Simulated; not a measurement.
# Offsets and T(E) for ZnSe/CdS, part 6 of 6

Is the second crystal in ZnSe/CdS a barrier for electrons, for holes, or both? The lead is ZnSe zinc blende(111) and the layer set into it CdS zinc blende(111), on a common net of side 4.2 Å (+3.5 % and +0.0 % against typed lattice constants near PBE's). Layer spacings come from each crystal relaxed along the normal on that net, and the joins take bond lengths estimated from both crystals. The first steps treat the bulk crystals alone. PBEsol has lattice constants of its own, so the true strain differs.

PBEsol DFT, plane waves, PAW files (the session's first sound run).

So far. Step 14 (T(E) with relaxed joins, stack ZnSe 10 / CdS 10 …): At the listed wavevectors the lead's channels close after -0.22 eV and open again at +0.53 eV (grid energies). At +0.73 eV, 0.2 eV over the upper of these grid energies, the mean transmission is 0.77, and at -0.42 eV it is 0.28. In the worse lead the potential repeats within 55 meV, which the program flags as too much for a lead, so a field runs through the lead, as a polar stacking gives, or the lead is short.

### 16. A check of the settings: output.transmission.temperature = 150.0

This step: PBEsol DFT, plane waves, PAW files; ballistic transmission by layer matching, the first crystal as both leads; changed: output.transmission.temperature = 150.0.

System of this step: ZnSe (10) / CdS (2). The cell holds 12 atoms: 5 Se, 5 Zn, 1 S and 1 Cd. Its edges and angles: a = 4.200 Å, b = 4.200 Å, c = 19.028 Å, α = 90.0°, β = 90.0°, γ = 120.0°. Regions: 0: ZnSe, 10 atoms (5 Se and 5 Zn); 1: CdS, 2 atoms (1 S and 1 Cd). The structure's axis is c.

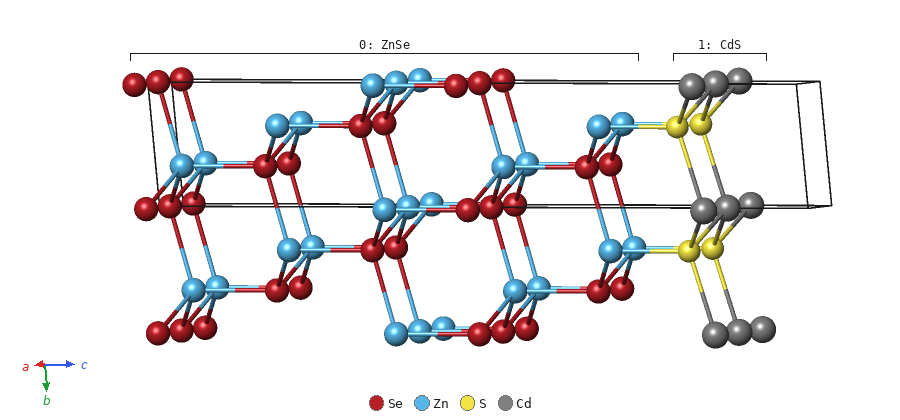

The cell of this step (selenium red, zinc blue, sulfur yellow, cadmium grey). Bonds to atoms that aren't drawn are left out. 2×2×1 cells are drawn. Some periodic images of atoms are drawn too.

This run repeats an earlier one, its twin (the barrier run, ZnSe 10 / CdS 2), with one setting changed (output.transmission.temperature; files written aside). It is meant to test how the leads' temperature enters. Where the input is shown as a difference, that is against the step before, not the twin.

input.yaml reads:

```yaml
crystal:
  lattice:
    - [4.2, 0.0, 0.0]
    - [-2.1, 3.6373066959, 0.0]
    - [0.0, 0.0, 19.0279386043]
  atoms:
    - { symbol: Se, position: [0.0, 0.0, 0.0] }
    - { symbol: Zn, position: [0.3333333333, 0.6666666667, 0.036888604] }
    - { symbol: Se, position: [0.3333333333, 0.6666666667, 0.1652809855] }
    - { symbol: Zn, position: [0.6666666667, 0.3333333333, 0.2021695895] }
    - { symbol: Se, position: [0.6666666667, 0.3333333333, 0.3305619709] }
    - { symbol: Zn, position: [0.0, 0.0, 0.3674505749] }
    - { symbol: Se, position: [0.0, 0.0, 0.4958429564] }
    - { symbol: Zn, position: [0.3333333333, 0.6666666667, 0.5327315604] }
    - { symbol: Se, position: [0.3333333333, 0.6666666667, 0.6611239418] }
    - { symbol: Zn, position: [0.6666666667, 0.3333333333, 0.6980125458] }
    - { symbol: S, position: [0.6666666667, 0.3333333333, 0.8189960242] }
    - { symbol: Cd, position: [0.0, 0.0, 0.8595714305] }
kpoints:
  mp_grid: { grid: [8, 8, 1] }
scf:
  occupations: { method: fermi_dirac, width: 0.02585 }
  max_iter: 120
hamiltonian:
  xc: pbesol
output:
  eigenvalues: true
  transmission:
    leads: [[4, 6]]
    kpoints: [[0.0, 0.0], [-0.0417, 0.0208]]
    e_range: [-1.87, 2.33]
    de: 0.05
    temperature: 150.0
  write_potential: true
  write_density: true
  volumetric_format: npy
```

The run is started by

```bash
$ dft run input.yaml --threads 4 --pin off --max-ram 10240MiB --backend cpu --events-out ev --progress --plain --runs-dir out
```

Numbers of over 12 decimals in the logs are rounded to 6 here.

The program printed:

```text
[...]
Crystal: 12 atoms, lattice volume = 290.684 Å³
Basis set: ecut = 420 eV, 5589 PW (Γ)
Bands: 100, of which v1, the nominal top of the filled ones, is band 83 counted from 1 (82 counted from 0)
Symmetry: 6 space group operations
[...]
k-points: 10 of 64 (time reversal used)
[...]
SCF iter   1: F=—  HF=-52602.055472 eV  |F-HF|=—  |Δ(HF+E_count)|=         —  Δρ=3.99e-3  dr2=6.39e-2  ethr=1.77e-3  ⟨swp⟩=6.6  Hψ=3673  notcnv=0  defer=4
[...]
SCF iter   9: F=-52602.038400 eV  HF=-52602.038400 eV  |F-HF|=4.43e-8  |Δ(HF+E_count)|=   3.71e-8  Δρ=3.43e-6  dr2=3.07e-8  ethr=6.02e-11  ⟨swp⟩=7.2  Hψ=3945  notcnv=0
SCF 1 converged in 9 iterations: F = -52602.038400 eV  dr2 = 3.07e-8
[...]
transmission: 12 of 48 steps passed
transmission: 20 of 48 steps passed
[...]
transmission: 48 of 48 steps passed
SCF converged after 9 iterations
Free energy (F): -52602.038400 eV
[...]
Internal energy: -52602.038400 eV  (E = F + TS)
E sigma→0 (E₀):  -52602.038400 eV
Fermi energy:    6.582027 eV
[...]
--- Band table (eV; the first three rows and the last of 10) ---
  k-point 0: bands = [... 79 lower, 5.7193, 5.9537, 5.9537, 6.1886, 6.9721, 7.9404, 8.0893, 8.1492, ... 13 higher]
  k-point 1: bands = [... 79 lower, 5.5671, 5.7268, 5.8050, 6.0907, 7.9595, 8.6326, 8.6568, 8.7827, ... 13 higher]
  k-point 2: bands = [... 79 lower, 5.3657, 5.3687, 5.5848, 5.6677, 8.8783, 8.9824, 9.2652, 9.3918, ... 13 higher]
  k-point 9: bands = [... 79 lower, 4.6425, 4.8807, 4.9806, 5.0303, 9.9744, 10.2197, 10.3802, 10.3902, ... 13 higher]
--- Transmission ---
  basis      : 127 plane waves across, 24 finite elements along
  points     : 2, as listed
[...]
channels       : 0.000000e0 a spin
[...]
slowest decay  : 0.0594 /Å at (0.0000, 0.0000)
  junction   : crystal 0 to crystal 0, 7.86 to 23.75 Å
    transmission   : 0.000000e0 a spin
[...]
```

Elapsed: 15 s, on 4 threads of Arm Neoverse V2, shared host; peak memory 0.97 GiB; 58 s of CPU time.

Numbers from this step:

| Quantity | Value |
| --- | --- |
| free energy | -52602.0384 eV |
| Fermi energy | 6.582 eV |
| potential step in the lower lead | 20.8 meV |

One spin. The transmission, mean over the listed wavevectors by energy, zero at the Fermi level:

| energy (eV) | transmission, mean over the listed wavevectors |
| --- | --- |
| -1.7700 | 0.937 |
| -1.5200 | 1.40 |
| -1.2700 | 2.02 |
| -1.0200 | 2.19 |
| -0.9200 | 2.22 |
| -0.7700 | 1.89 |
| -0.5200 | 0.911 |
| -0.2700 | 0 |
| -0.0200 | 0 |
| 0.2300 | 0 |
| 0.4800 | 0.439 |
| 0.7300 | 0.979 |
| 0.9800 | 0.995 |
| 1.2300 | 0.983 |
| 1.4800 | 1.01 |
| 1.5300 | 1.02 |
| 1.7300 | 0.482 |
| 1.9800 | 0 |
| 2.2300 | 0 |

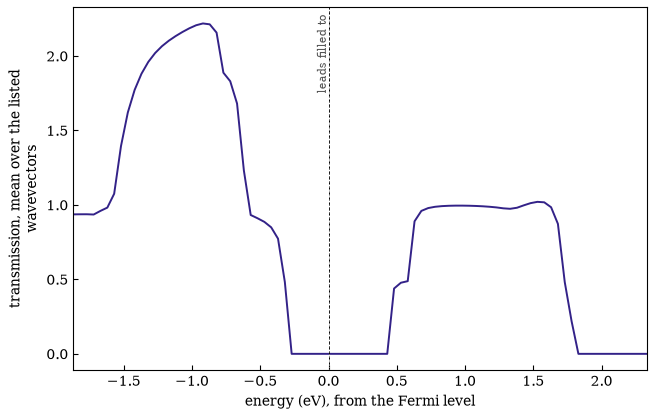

Transmission, mean over the listed wavevectors, plotted against energy.

The temperature enters the conductance and not T(E) itself. No conductance was computed here for it to change.

### 17. What came out

* valence-band offset (barrier less lead): -0.425 eV
* conduction-band offset (barrier less lead): -0.290 eV
* valence-band offset, relaxed joins: -0.366 eV
* conduction-band offset, relaxed joins: -0.231 eV

What this shows: On joins as laid the valence offset is -0.42 eV and the conduction offset -0.29 eV. The gaps are staggered (type II): the layer blocks holes and collects electrons. The averaged potential climbs by up to 0.12 eV across a window, a built-in field, so the offset depends on where it is read. The offsets join the lowest edges, whatever their valley, so carriers of one wavevector can meet a higher barrier. On relaxed joins the offsets are -0.37 and -0.23 eV, of the same type. A semilocal functional narrows gaps, and that error enters the offsets. The transmission is the mean over the listed wavevectors alone, without spin-orbit coupling.

[Logs are printed without paths, hosts, clocks, repeated set-up lines and the standing remarks that a program may print on its own settings, such as how far it seeks lower states.]

[Hosts, paths, dates, database ids (printed as entryN), source tags and the programs' standing remarks are cut or masked in the printed files.]
